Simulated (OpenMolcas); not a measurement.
# Single-point calculation of AlH3

AlH3, computed with HF/ANO-R0, RHF, sfX2C (OpenMolcas 26.06).

The geometry comes from this level: PBE0-D4/def2-TZVP.

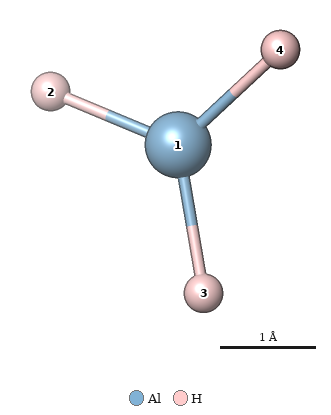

The structure as given in the input (ball-and-stick view, seen at a tilt; atoms are numbered from 1 in the order of the input). Sticks mark near contacts. Bond lengths as drawn: Al–H 1.59 Å.

### Input
```
>>> EXPORT MOLCAS_PRINT=2

&GATEWAY
 Coord
 geom.xyz
 Basis
 ANO-R0
 Group
 NoSym

&SEWARD

&SCF
 PrOrbitals
 0

&LOCALISATION
 Occupied
 Freeze
 Pipek-Mezey

&LOCALISATION
 FileOrb
 $Project.LocOrb
 Virtual
 Pipek-Mezey
```

### File geom.xyz
```
4

Al     0.013700    -0.014800    -0.005100
H      0.633200     0.670900     1.283600
H     -1.340800    -0.832000     0.105100
H      0.749400     0.115700    -1.403900
```

Launched with:
```bash
export MOLCAS_MEM=1860
pymolcas step1.input > step1.log
```

### Output
```
--- Start Module: gateway ---

                                              &GATEWAY

                       available to each process: 1.9 GB of memory, 1 thread

++    Symmetry information:
      ---------------------

                    Character Table for C1

                             E
                    a        1  x, y, xy, Rz, z, xz, Ry, yz, Rx, I
--

++    Basis set information:
      ----------------------

      Basis set label: AL.ANO-R...3S2P.

      Electronic valence basis set:
      ------------------
      Associated Effective Charge  13.000000 au
      Associated Actual Charge     13.000000 au
      Nuclear Model: Finite nucleus - Gaussian distribution
        Gaussian exponent, Xi/bohr**(-2):  4.43360E+08

      Shell  nPrim  nBasis  Cartesian Spherical Contaminant
         s      16       3        X
         p      11       2        X

      Basis set label: H.ANO-R...1S.

      Electronic valence basis set:
      ------------------
      Associated Effective Charge   1.000000 au
      Associated Actual Charge      1.000000 au
      Nuclear Model: Finite nucleus - Gaussian distribution
        Gaussian exponent, Xi/bohr**(-2):  2.12482E+09

      Shell  nPrim  nBasis  Cartesian Spherical Contaminant
         s       7       1        X
--

++    Molecular structure info:
      -------------------------

                    ************************************************
                    **** Cartesian Coordinates / bohr, angstrom ****
                    ************************************************

     Center  Label                x              y              z                     x              y              z
        1      AL1              0.025889      -0.027968      -0.009638              0.013700      -0.014800      -0.005100
        2      H2               1.196575       1.267817       2.425652              0.633200       0.670900       1.283600
        3      H3              -2.533745      -1.572252       0.198610             -1.340800      -0.832000       0.105100
        4      H4               1.416161       0.218641      -2.652987              0.749400       0.115700      -1.403900

                    ***************************************
                    *    InterNuclear Distances / bohr    *
                    ***************************************

               1 AL1           2 H2            3 H3            4 H4
    1 AL1      0.000000
    2 H2       2.996698        0.000000
    3 H3       2.996649        5.190471        0.000000
    4 H4       2.996826        5.190526        5.190439        0.000000

                    *******************************************
                    *    InterNuclear Distances / angstrom    *
                    *******************************************

               1 AL1           2 H2            3 H3            4 H4
    1 AL1      0.000000
    2 H2       1.585784        0.000000
    3 H3       1.585759        2.746679        0.000000
    4 H4       1.585852        2.746708        2.746662        0.000000

                    **************************************
                    *    Valence Bond Angles / degree    *
                    **************************************
                          Atom centers                 Phi
                      2 H2       1 AL1      3 H3       120.00
                      2 H2       1 AL1      4 H4       120.00
                      3 H3       1 AL1      4 H4       120.00
--

            Nuclear Potential Energy             13.59219081 au

--- Stop Module: gateway /rc=_RC_ALL_IS_WELL_ ---

--- Start Module: seward ---

                                              &SEWARD

                       available to each process: 1.9 GB of memory, 1 thread

               SEWARD will generate:
                  Multipole Moment integrals up to order  2
                  Kinetic Energy integrals
                  Nuclear Attraction integrals (finite nuclei - Gaussian type)
                  One-Electron Hamiltonian integrals
                  Velocity integrals
                  Relativistic X2C integrals
                  Orbital angular momentum around (  0.0259  -0.0280  -0.0096 )
                  Velocity quadrupole around (  0.0259  -0.0280  -0.0096 )
                  Atomic mean-field integrals
                  Two-Electron Repulsion integrals

                   Integrals are discarded if absolute value <: 1.00E-14
                   Integral cutoff threshold is set to       <: 1.00E-16

            Nuclear Potential Energy             13.59219081 au

      Basis set specifications :
      Symmetry species         a
      Basis functions           12

--- Stop Module: seward /rc=_RC_ALL_IS_WELL_ ---
--- Module seward spent 2 seconds ---

--- Start Module: scf ---

                                                &SCF

                       available to each process: 1.9 GB of memory, 1 thread

++    Input section:
      --------------

      Header of the integral files:

      Cartesian coordinates in angstrom:
      -----------------------------------------------------
      No.  Label        X            Y            Z
      -----------------------------------------------------
       1   AL1        0.01370000  -0.01480000  -0.00510000
       2   H2         0.63320000   0.67090000   1.28360000
       3   H3        -1.34080000  -0.83200000   0.10510000
       4   H4         0.74940000   0.11570000  -1.40390000
      -----------------------------------------------------
      Nuclear repulsion energy =   13.59219081
--

++    Orbital specifications:
      -----------------------

      Symmetry species               1
                                     a
      Frozen orbitals                0
      Occupied orbitals              8
      Secondary orbitals             4
      Deleted orbitals               0
      Total number of orbitals      12
      Number of basis functions     12
--

      Molecular charge                           0.000

++    Optimization specifications:
      ----------------------------

      SCF Algorithm: Conventional
      Minimized density differences are used
      Number of density matrices in core                 5
      Maximum number of NDDO SCF iterations            400
      Maximum number of HF SCF iterations              400
      Threshold for SCF energy change             1.00E-09
      Threshold for density matrix                1.00E-04
      Threshold for Fock matrix                   1.50E-04
      Threshold for linear dependence             1.00E-09
      Threshold at which DIIS is turned on        1.50E-01
      Maximum depth in the DIIS procedure                5
      Maximum depth in the BFGS Hessian update          30
      Threshold at which QNR/C2DIIS is turned on  7.50E-02
      Threshold for Norm(delta) (QNR/C2DIIS)      1.00E-03
      All orbitals punched on: SCFORB
--

      Input vectors read from INPORB
      Orbital file label: *Guess orbitals

++ Convergence information
                                   SCF        iterations: Energy and convergence statistics

Iter     Tot. SCF        One-elec.       Two-elec.     Energy      Max Dij or  Max Fij      DNorm      TNorm      AccCon     Time
         Energy          Energy          Energy        Change      Delta Norm                                                in Sec.
   1  -243.758687600  -362.589815564   105.238937152   0.00E+00    1.38E-01*   1.20E-01*    5.24E+00   4.47E+01   None         0.
   2  -243.780534681  -362.756897024   105.384171531  -2.18E-02*   4.25E-02*   1.53E-02*    7.89E-01   4.47E+01   EDIIS        0.
   3  -243.782625817  -362.791949112   105.417132484  -2.09E-03*   2.80E-04*   7.09E-03*    4.37E-02   4.47E+01   c2DIIS       0.
   4  -243.782862385  -362.807085086   105.432031889  -2.37E-04*   6.70E-05    5.01E-05     1.22E-03   4.47E+01   QNRc2DIIS    0.
   5  -243.782862394  -362.807001505   105.431948299  -8.75E-09*   2.97E-05    8.08E-06     9.45E-05   4.47E+01   QNRc2DIIS    0.
   6  -243.782862395  -362.807006604   105.431953398  -8.48E-10    1.03E-06    1.80E-06     5.47E-06   4.47E+01   QNRc2DIIS    0.

       Convergence after   6 Iterations
--

 *****************************************************************************************************************************
 *                                             SCF/KS-DFT Program, Final results                                             *
 *                                                       Final Results                                                       *
 *****************************************************************************************************************************

::    Total SCF energy                               -243.7828623950
      One-electron energy                            -362.8070066045
      Two-electron energy                             105.4319533978
      Nuclear repulsion energy                         13.5921908117
      Kinetic energy (interpolated)                   245.6137178452
      Virial theorem                                    0.9925457932
      Total spin, S(S+1)                                0.0000000000
      Total spin, S                                     0.0000000000
      Max non-diagonal density matrix element           0.0000018512
      Max non-diagonal Fock matrix element              0.0000001941

      No orbitals printed

++    Molecular charges:
      ------------------

      Mulliken charges per centre
      ---------------------------

                AL1     H2      H3      H4
      Total   11.9963  1.3346  1.3346  1.3346

      N-E      1.0037 -0.3346 -0.3346 -0.3346

      Total electronic charge=   16.000000

      Total            charge=   -0.000000
--

++    Static properties:
      ------------------

      LoProp Charges per center

                   AL1      H2       H3       H4
      Nuclear     13.0000   1.0000   1.0000   1.0000
      Electronic -12.4512  -1.1829  -1.1829  -1.1829

      Total        0.5488  -0.1829  -0.1829  -0.1829
--

++    Natural Bond Order analysis
      ---------------------------
      Based on LoProp computed density
      -------------------------------------------------------------------------------------
      Atom A       Atom B       Bond Order
      -------------------------------------------------------------------------------------
      NBO located      0.994 non-bonded electrons on atom AL1
      NBO located      1.000 non-bonded electrons on atom AL1
      NBO located      0.999 non-bonded electrons on atom AL1
      NBO located      0.998 non-bonded electrons on atom AL1
      NBO located      0.998 non-bonded electrons on atom AL1
      The remaining    3.740 electrons are to be considered as diffuse
--

++    Molecular properties:
      ---------------------

      Charge (e):
                      =   -0.0000
      Dipole Moment (debye):
      Origin of the operator (angstrom)=    0.0137   -0.0148   -0.0051
                   X= -1.4583E-03               Y=  2.2784E-03               Z= -3.3367E-04           Total=  2.7256E-03
      Quadrupole Moment (debye*angstrom):
      Origin of the operator (angstrom)=    0.0137   -0.0148   -0.0051
                  XX= -2.8146E+01              XY= -5.0612E+00              XZ=  1.1816E+00              YY= -2.3157E+01
                  YZ= -1.9000E+00              ZZ= -3.0851E+01
      In traceless form (debye*angstrom)
                  XX= -1.1427E+00              XY= -7.5918E+00              XZ=  1.7724E+00              YY=  6.3418E+00
                  YZ= -2.8500E+00              ZZ= -5.1991E+00
--

--- Stop Module: scf /rc=_RC_ALL_IS_WELL_ ---
--- Module scf spent 1 second ---

--- Start Module: localisation ---

                                           &LOCALISATION

                       available to each process: 1.9 GB of memory, 1 thread

 Header from vector file:

* SCF orbitals

 Pipek-Mezey localisation
 Convergence threshold:   1.0000E-06 (functional)
 Convergence threshold:   1.0000E-02 (gradient)
 Screening threshold  :   1.0000E-10 (orbital rotations)
 Frozen orbitals      :      2
 Orbitals to localise :      6

 CPU  time for localisation procedure:      0.00 seconds

++    Molecular orbitals:
      -------------------

      Title: Final localised MO's

      Molecular orbitals for symmetry species 1: a

      Basis set list:
        1 AL1    1s                  7 AL1    3py
        2 AL1    2s                  8 AL1    2pz
        3 AL1    3s                  9 AL1    3pz
        4 AL1    2px                10 H2     1s
        5 AL1    3px                11 H3     1s
        6 AL1    2py                12 H4     1s

  Index Energy  Occupation Coefficients ...

    1  -58.8550    2.0000          1 AL1    1s     ( 0.999),

    2   -5.1560    2.0000          2 AL1    2s     ( 0.999),

    3    0.0000    2.0000          4 AL1    2px    ( 0.773),     8 AL1    2pz    (-0.526),

    4    0.0000    2.0000          6 AL1    2py    (-0.423),     8 AL1    2pz    (-0.829),

    5    0.0000    2.0000          4 AL1    2px    ( 0.518),     6 AL1    2py    (-0.833),

    6    0.0000    2.0000         10 H2     1s     ( 0.740),

    7    0.0000    2.0000         11 H3     1s     (-0.740),

    8    0.0000    2.0000         12 H4     1s     ( 0.740),

    9   -0.0618    0.0000          5 AL1    3px    (-0.518),     7 AL1    3py    ( 0.833),

   10    0.0693    0.0000          3 AL1    3s     (-1.667),

   11    0.1748    0.0000          5 AL1    3px    (-0.840),     9 AL1    3pz    ( 1.457),    11 H3     1s     (-0.787),    12 H4     1s     ( 1.457),

   12    0.1748    0.0000          5 AL1    3px    ( 1.178),     7 AL1    3py    ( 0.918),     9 AL1    3pz    ( 0.794),    10 H2     1s     (-1.295),
                                  11 H3     1s     ( 1.228),

--

--- Stop Module: localisation /rc=_RC_ALL_IS_WELL_ ---

--- Start Module: localisation ---

                                           &LOCALISATION

                       available to each process: 1.9 GB of memory, 1 thread

 Header from vector file:

*Localised orbitals

 Pipek-Mezey localisation
 Convergence threshold:   1.0000E-06 (functional)
 Convergence threshold:   1.0000E-02 (gradient)
 Screening threshold  :   1.0000E-10 (orbital rotations)
 Frozen orbitals      :      8
 Orbitals to localise :      4

 CPU  time for localisation procedure:      0.00 seconds

++    Molecular orbitals:
      -------------------

      Title: Final localised MO's

      Molecular orbitals for symmetry species 1: a

      Basis set list:
        1 AL1    1s                  7 AL1    3py
        2 AL1    2s                  8 AL1    2pz
        3 AL1    3s                  9 AL1    3pz
        4 AL1    2px                10 H2     1s
        5 AL1    3px                11 H3     1s
        6 AL1    2py                12 H4     1s

  Index Energy  Occupation Coefficients ...

    1  -58.8550    2.0000          1 AL1    1s     ( 0.999),

    2   -5.1560    2.0000          2 AL1    2s     ( 0.999),

    3    0.0000    2.0000          4 AL1    2px    ( 0.773),     8 AL1    2pz    (-0.526),

    4    0.0000    2.0000          6 AL1    2py    (-0.423),     8 AL1    2pz    (-0.829),

    5    0.0000    2.0000          4 AL1    2px    ( 0.518),     6 AL1    2py    (-0.833),

    6    0.0000    2.0000         10 H2     1s     ( 0.740),

    7    0.0000    2.0000         11 H3     1s     (-0.740),

    8    0.0000    2.0000         12 H4     1s     ( 0.740),

    9    0.0000    0.0000          5 AL1    3px    (-0.518),     7 AL1    3py    ( 0.833),

   10    0.0000    0.0000          3 AL1    3s     (-0.962),     5 AL1    3px    ( 1.180),    11 H3     1s     ( 1.651),

   11    0.0000    0.0000          3 AL1    3s     (-0.962),     9 AL1    3pz    ( 1.218),    12 H4     1s     ( 1.651),

   12    0.0000    0.0000          3 AL1    3s     ( 0.962),     9 AL1    3pz    ( 1.122),    10 H2     1s     (-1.651),

--

--- Stop Module: localisation /rc=_RC_ALL_IS_WELL_ ---

.##################.
.# Happy landing! #.
.##################.

    Timing: Wall=4.14 User=3.30 System=0.82
```

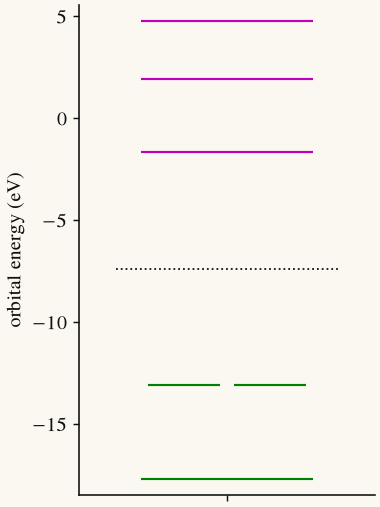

Orbital energies near the frontier; the dotted line parts filled from empty levels, and levels within 0.02 eV of each other stand side by side. Highest filled −13.13 eV, lowest empty −1.68 eV, 11.45 eV apart.

### Summary

| quantity | value |
| --- | --- |
| outcome | converged |
| total energy | −243.782862 hartree |
| basis functions | 12 |
| HOMO | −13.13 eV |
| LUMO | −1.68 eV |
| dipole moment | 0.00 debye |
| hardware | 1 thread of Intel Xeon @ 2.50GHz (Skylake/Cascade Lake), 96 GiB of memory available, shared host |
| wall time | 4.5 s |
| peak memory | 0.38 GiB |
